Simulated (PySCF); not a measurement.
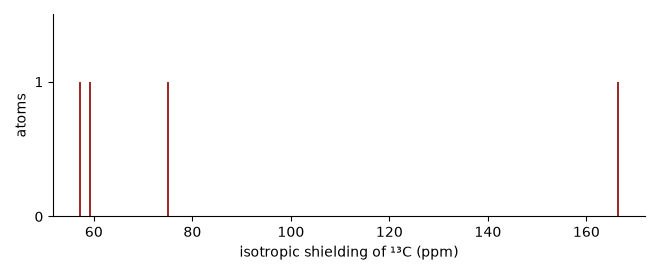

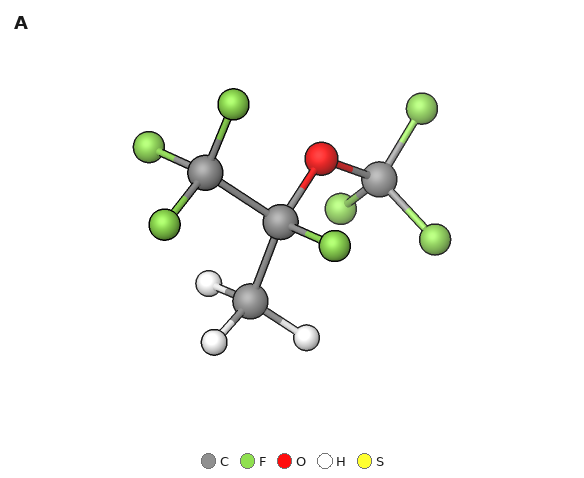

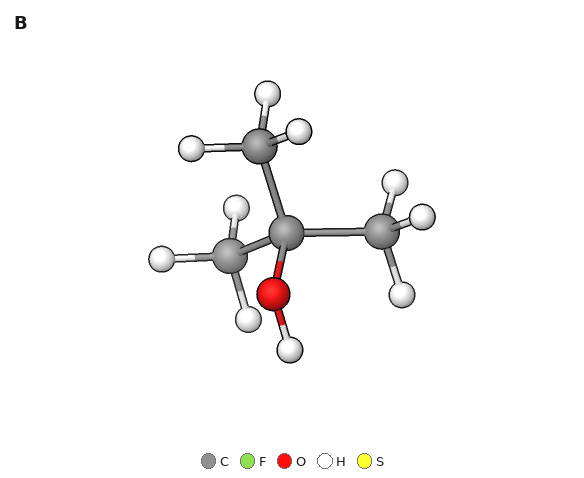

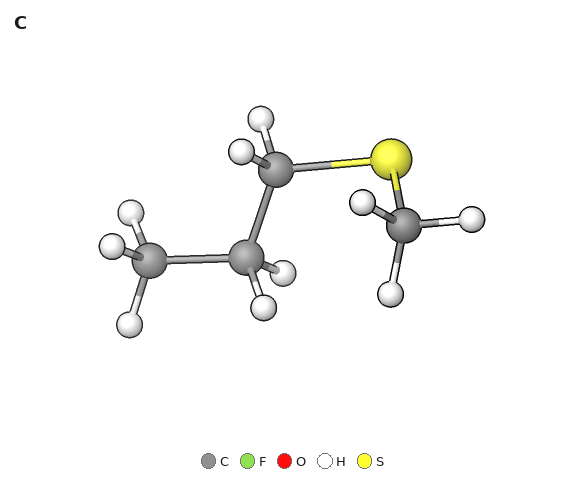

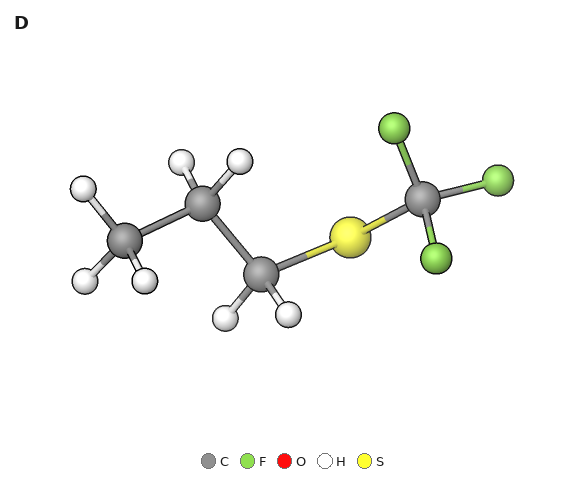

The sticks are computed shieldings of one of the molecules, for one fixed geometry (PBE0-D3(BJ)/def2-SVP) with near-equal lines merged to their mean. Low shielding means a high chemical shift. Method: GIAO PBE0/pcSseg-1 NMR shielding, non-relativistic, IEF-PCM cyclohexane (PySCF 2.14.0).

Match the spectrum to a structure.

Answer. A, `C[C@@](F)(OC(F)(F)F)C(F)(F)F`. Its 4 C atoms give lines at 57.2, 59.3, 75.0, 166.3 ppm.

Time and hardware: 4 timed runs behind this (PBE0/pcSseg-1 NMR shielding; inputs of 15 atoms) took 19 to 86 s of wall time each, on one thread (processor not recorded).
